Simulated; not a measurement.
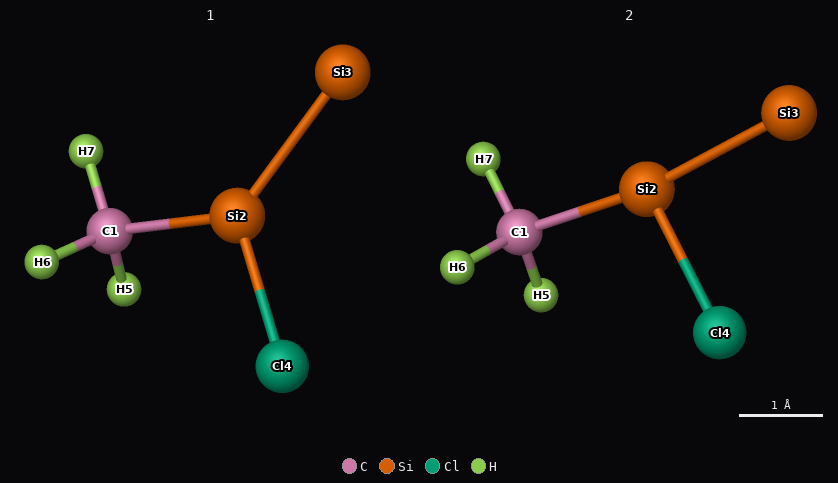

Two geometries of CH3ClSi2, drawn at one scale. One is the start of a relaxation, the other its converged end. The picture is a ball-and-stick view, seen at a tilt.

The calculation used RKS PBE0-D4/def2-TZVP. Set-up: force threshold 0.005 eV/Å; at most 200 steps.

Which one is relaxed?

Structure 1 is the relaxed one. Over 11 geometry steps the energy falls by 2.61 kcal/mol. The largest force component goes from 0.45 to 0.0022 eV/Å. The atom that moves furthest after the best rigid fit is Si3 (0.68 Å). Largest moves by element: Si 0.68 Å, Cl 0.47 Å, H 0.32 Å, C 0.14 Å. Some distances before and after: Si3–Cl4 2.786 → 3.644 Å, Si2–Cl4 2.193 → 2.063 Å, Si2–Si3 2.185 → 2.206 Å, C1–Si2 1.884 → 1.864 Å. Among the angles between lasting bonds that change: Si3–Si2–Cl4 79.0° → 117.2°, C1–Si2–Si3 170.8° → 132.8°.

Cost: the PBE0-D4/def2-TZVP run behind this (7 atoms in its input) took 39 s of wall time on 2 threads of AMD EPYC 7B13. Launch command: `dft run in.yaml --threads 2 --pin off --events-out ev --progress --plain --max-ram 4352MiB`. The host was shared with other jobs. The program was a development build.
